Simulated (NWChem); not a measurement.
# BNH3F (SMILES NBF) at 6 levels

We compute a comparison of 6 runs (HF/STO-3G, HF/def2-SVP, PBE/6-31G, PBE0/def2-SVP, MP2/6-31G**, CCSD(T)/STO-3G) of BNH3F. 

The calculation is run with NWChem 7.3.0.

## (1) The molecule

The species is BNH3F (6 atoms), meant as a singlet with charge 0. As SMILES, `NBF`. Geometry: relaxed at PBE0-D4/def2-TZVP.

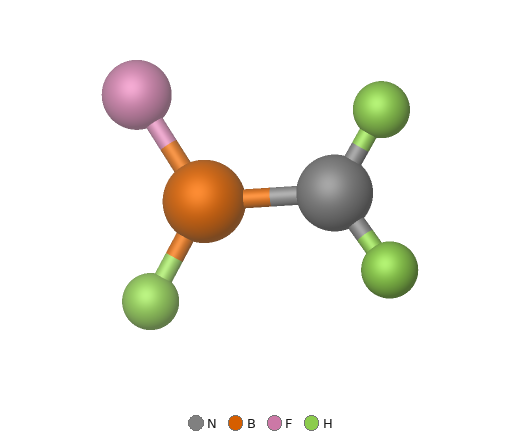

Viewed from a chosen angle; nitrogen grey, boron orange, fluorine pink, hydrogen green.

## (2) Energy and forces at HF/STO-3G (run 1)

bfh3n.nw reads:

```
start bfh3n
title "BFH3N hf"
memory 2200 mb

geometry units angstroms noautosym nocenter noautoz
   N    -0.426400    0.101100   -0.582100
   B     0.415700   -0.151700    0.493800
   F     0.446700    0.710400    1.515900
   H    -0.487800   -0.513300   -1.373400
   H    -1.022000    0.910700   -0.632200
   H     1.115700   -1.121200    0.531800
end

basis spherical bse
   N library STO-3G
   B library STO-3G
   F library STO-3G
   H library STO-3G
end

scf
   nopen 0
   rhf
   thresh 1e-08
   maxiter 80
   print low
end

task scf gradient
```

Run with:

```
$ nwchem bfh3n.nw > bfh3n.out
```

Log:

```text
[...]
  functions       =    18
[...]
  wavefunction    = RHF
[...]
         Total SCF energy =   -177.985060250847
      One-electron energy =   -376.648295048321
      Two-electron energy =    133.482607706751
 Nuclear repulsion energy =     65.180627090722
        Time for solution =      0.6s
[...]
                         RHF ENERGY GRADIENTS
    atom               coordinates                        gradient
                 x          y          z           x          y          z
   1 N      -0.805779   0.191051  -1.100009   -0.012470   0.005861  -0.013551
   2 B       0.785559  -0.286671   0.933147   -0.012155  -0.003915  -0.024036
   3 F       0.844141   1.342461   2.864636    0.000447   0.015937   0.018698
   4 H      -0.921808  -0.969996  -2.595350    0.003066   0.006284   0.012050
   5 H      -1.931300   1.720973  -1.194685    0.007840  -0.008711   0.002837
   6 H       2.108367  -2.118761   1.004956    0.013273  -0.015456   0.004002
 Task  times  cpu:        0.8s     wall:        0.8s
 Total times  cpu:        0.9s     wall:        0.9s
```

It took 1.4 s on 1 thread of Intel Xeon Platinum 8259CL at 2.50GHz (Skylake/Cascade Lake), shared host; peak memory 0.098 GiB.

## (3) Energy and forces at HF/def2-SVP (run 2)

bfh3n.nw reads:

```
echo
start bfh3n
title "BFH3N"
memory stack 880 mb heap 220 mb global 1100 mb

geometry units angstroms noautosym nocenter noautoz
 N       -0.426400       0.101100      -0.582100
 B        0.415700      -0.151700       0.493800
 F        0.446700       0.710400       1.515900
 H       -0.487800      -0.513300      -1.373400
 H       -1.022000       0.910700      -0.632200
 H        1.115700      -1.121200       0.531800
end

basis spherical bse
 * library def2-SVP
end

scf
 singlet
 rhf
 thresh 1e-08
 maxiter 80
 print low
end

task scf gradient
```

Run with:

```
$ nwchem bfh3n.nw > bfh3n.out
```

Log:

```text
[...]
  functions       =    57
[...]
  wavefunction    = RHF
[...]
         Total SCF energy =   -180.285579688148
      One-electron energy =   -377.770277476994
      Two-electron energy =    132.304070698123
 Nuclear repulsion energy =     65.180627090722
        Time for solution =      3.3s
[...]
                         RHF ENERGY GRADIENTS
    atom               coordinates                        gradient
                 x          y          z           x          y          z
   1 N      -0.805779   0.191051  -1.100009    0.003881  -0.001072   0.005052
   2 B       0.785559  -0.286671   0.933147    0.000624  -0.005077  -0.004700
   3 F       0.844141   1.342461   2.864636    0.000051   0.004633   0.005313
   4 H      -0.921808  -0.969996  -2.595350   -0.000117  -0.004014  -0.004694
   5 H      -1.931300   1.720973  -1.194685   -0.003905   0.005195  -0.000468
   6 H       2.108367  -2.118761   1.004956   -0.000535   0.000335  -0.000504
 Task  times  cpu:        4.9s     wall:        4.9s
 Total times  cpu:        5.0s     wall:        5.0s
```

Run time: 5.7 s. Hardware: 1 thread of Intel Xeon Platinum 8259CL at 2.50GHz (Skylake/Cascade Lake), shared host; peak memory 0.1 GiB.

Runs 3 to 4 aren't shown in full; the table further down has their settings and results.

## (4) Energy and gradient at MP2/6-31G(d,p) (spherical functions) (run 5)

geom.nw reads:

```
start geom
memory total 2200 mb

geometry noautosym nocenter noautoz
  N    -0.426400    0.101100   -0.582100
  B     0.415700   -0.151700    0.493800
  F     0.446700    0.710400    1.515900
  H    -0.487800   -0.513300   -1.373400
  H    -1.022000    0.910700   -0.632200
  H     1.115700   -1.121200    0.531800
end

basis spherical bse
  * library 6-31G**
end

scf
  thresh 1e-08
  maxiter 80
end

mp2
  freeze core 3
  tight
end

task mp2 gradient
```

Run with:

```
$ nwchem geom.nw > geom.out
```

Log:

```text
[...]
  functions       =    57
[...]
  wavefunction    = RHF
[...]
         Total SCF energy =   -180.426783284895
      One-electron energy =   -378.100879588736
      Two-electron energy =    132.493469213119
 Nuclear repulsion energy =     65.180627090722
        Time for solution =      4.2s
[...]
          Total MP2 energy          -180.850406489122
[...]
                         mp2 ENERGY GRADIENTS
    atom               coordinates                        gradient
                 x          y          z           x          y          z
   1 N      -0.805779   0.191051  -1.100009    0.004674  -0.000186   0.007336
   2 B       0.785559  -0.286671   0.933147   -0.005989   0.011246   0.003013
   3 F       0.844141   1.342461   2.864636   -0.000921  -0.008069  -0.010578
   4 H      -0.921808  -0.969996  -2.595350   -0.000028   0.000214   0.000212
   5 H      -1.931300   1.720973  -1.194685   -0.000457   0.000092  -0.000649
   6 H       2.108367  -2.118761   1.004956    0.002721  -0.003296   0.000665
[...]
```

Wall time 12 s (1 thread of Intel Xeon Platinum 8259CL at 2.50GHz (Skylake/Cascade Lake), shared host); peak memory 0.14 GiB.

## (5) A single-point energy at CCSD(T)/STO-3G (run 6)

test.nw reads:

```
START test
TITLE "BFH3N ccsd(t)"
memory 2200 mb
GEOMETRY noautosym nocenter noautoz
 N     -0.426400     0.101100    -0.582100
 B      0.415700    -0.151700     0.493800
 F      0.446700     0.710400     1.515900
 H     -0.487800    -0.513300    -1.373400
 H     -1.022000     0.910700    -0.632200
 H      1.115700    -1.121200     0.531800
END
BASIS "ao basis" spherical bse
 N library STO-3G
 B library STO-3G
 F library STO-3G
 H library STO-3G
END
SCF
 thresh 1e-08
 maxiter 80
END
CCSD
 freeze core 3
 maxiter 60
END
TASK ccsd(t) energy
```

Run with:

```
$ nwchem test.nw > test.out
```

Log:

```text
[...]
  functions       =    18
[...]
  wavefunction    = RHF
[...]
         Total SCF energy =   -177.985060250847
      One-electron energy =   -376.648295048321
      Two-electron energy =    133.482607706751
 Nuclear repulsion energy =     65.180627090722
        Time for solution =      0.5s
[...]
 Total MP2 energy:           -178.091485086286411
[...]
             energy      energy      error      ampl     ampl      Block
                                                time     time      time
[...]
 Total CCSD energy:           -178.116807960334569
[...]
 Total CCSD+T(CCSD) energy:           -178.122630499214807
[...]
 Total CCSD(T) energy:                -178.121591751584219
[...]
```

Run time: 2.4 s. Hardware: 1 thread of Intel Xeon Platinum 8259CL at 2.50GHz (Skylake/Cascade Lake), shared host; peak memory 0.1 GiB.

## (6) The series

```tsv
run	level	iteration cap	module	energy (Eh)	largest force (eV/Å)	wall time
1	HF/STO-3G	80	scf	-177.985060	1.400	1.4 s
2	HF/def2-SVP	80	scf	-180.285580	0.362	5.7 s
3	PBE/6-31G	100	dft	-181.094392	2.214	13 s
4	PBE0/def2-SVP	100	dft	-181.015824	0.305	20 s
5	MP2/6-31G** (spherical functions)	80	mp2	-180.850406	0.686	12 s
6	CCSD(T)/STO-3G	80	ccsd(t)	-178.121592	–	2.4 s
```

## (7) Results

| quantity | value |
| --- | --- |
| run 6: total energy | -178.12159 Eh |
| run 6: HOMO energy (Hartree–Fock orbitals) | -9.72 eV |
| run 6: LUMO energy (Hartree–Fock orbitals) | 9.78 eV |
| run 6: HOMO–LUMO gap (Hartree–Fock orbitals) | 19.51 eV |
| run 6: correlation energy (3 core orbitals frozen) | -136.5 mEh |
| run 6: (T) correction | -4.78 mEh |

Totals of different functionals can't be ranked against each other. In runs 1, 6 the basis is minimal, so the values are rough. All runs together took 55 s, the longest 20 s.
